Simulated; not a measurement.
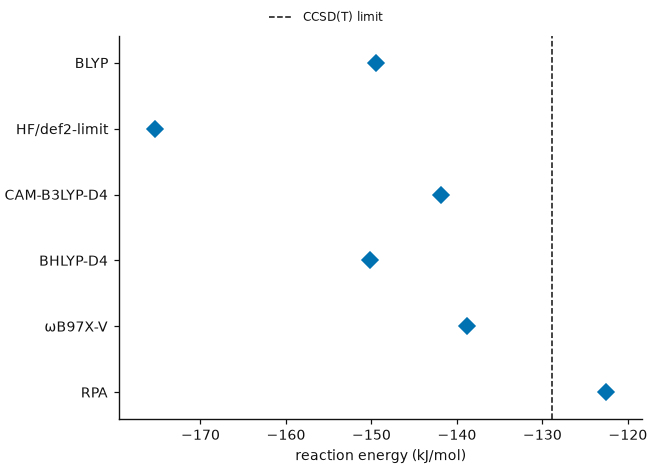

Electronic reaction energy of C₂H₇InO (OC[CH2][InH2]) + HCl (Cl) → InH₂Cl ([Cl][InH2]) + C₂H₆O (CCO) (SMILES in brackets) at several levels (functionals in def2-TZVPP unless a basis is named), isolated molecules at PBE0-D4 triple-zeta geometries, minima by their frequencies, no zero-point or thermal terms. The line is frozen-core CCSD(T) at the basis limit (MP2 extrapolated from triple and quadruple zeta, plus CCSD(T) less MP2 in a smaller set). RPA holds a correlation term that converges slowly with the basis, so part of the distance to the limit is basis error. No dispersion term is added to BLYP. Core potentials past Kr.

**What range do the values span, the line included?**

From −175.3 kJ/mol (HF/def2-limit) to −122.5 kJ/mol (RPA).

**Give the values.**

```csv
level,kJ/mol,less CCSD(T) limit
BLYP,−149.5,−20.6
HF/def2-limit,−175.3,−46.5
CAM-B3LYP-D4,−141.8,−13.0
BHLYP-D4,−150.2,−21.3
ωB97X-V,−138.8,−9.9
RPA,−122.5,6.3
CCSD(T) limit,−128.9,0.0
```

Known limits of this run: outer-core shells are correlated without core-valence functions, which makes the correlated values less sure; spin-orbit coupling is left out, and with In it can shift these values; one conformer of each flexible molecule.
